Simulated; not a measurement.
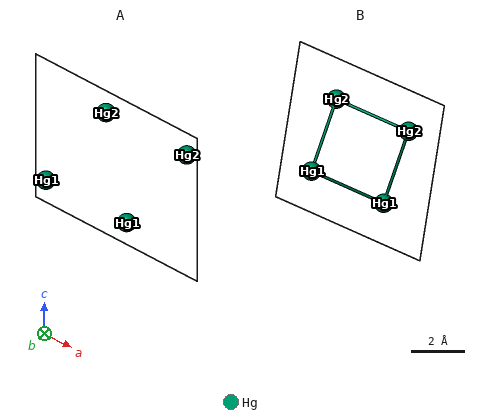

Two geometries of crystalline Hg (built on the O_12 type) (coarse preliminary run), drawn at one scale. One is the start of a relaxation, the other its converged end. The picture is a ball-and-stick view of the conventional cell (2 times the calculation's cell), seen along the b axis. Lengths and directions refer to the drawn axes.

Theory: DFT PBE, scalar-relativistic, plane waves, PAW. (plane-wave cutoff 420 eV; k-point mesh 6 × 6 × 4; occupations gaussian; smearing width 0.1 eV; no spin polarisation; cell and atoms relaxed; force threshold 0.04 eV/Å; at most 70 steps)

Which geometry has the lower energy?

Structure B is the relaxed one. Case: O type (C2/m, No. 12). The largest moves relative to the cell, 0.90 Å, are those of Hg1 and Hg2. Hg2 goes along [−3 0 −2]. Cell: a 6.944 → 6.011 Å (−13.4 %), b 4.407 → 3.518 Å (−20.2 %), c 5.439 → 5.978 Å (+9.9 %), β 117.7° → 105.0°. Volume −17.1 %. Near-neighbour distances that change, for instance: Hg1–Hg2 1.478 → 3.353 Å, Hg1–Hg1 4.407 → 3.518 Å, Hg1–Hg2 (another image) 4.089 → 3.391 Å, Hg1–Hg2 (another image) 4.277 → 3.621 Å. The space group stays C2/m (No. 12). Over 14 accepted moves (17 points after the start) the energy falls by 53.706 eV per cell of the calculation. The largest force component goes from 230 to 0.0065 eV/Å. The pressure goes from 242.36 to 0.00 GPa. The line search rejected the trial step at point 15 of the run. The SCF was repeated twice at an unchanged geometry on a basis and grid sized afresh for the cell, which shifted the energy by 3.9 meV per cell of the calculation at most.

Cost: the PBE cell relaxation behind this (2 atoms in its input) needed 45 s of wall time on one thread (processor not recorded). The program was a development build.
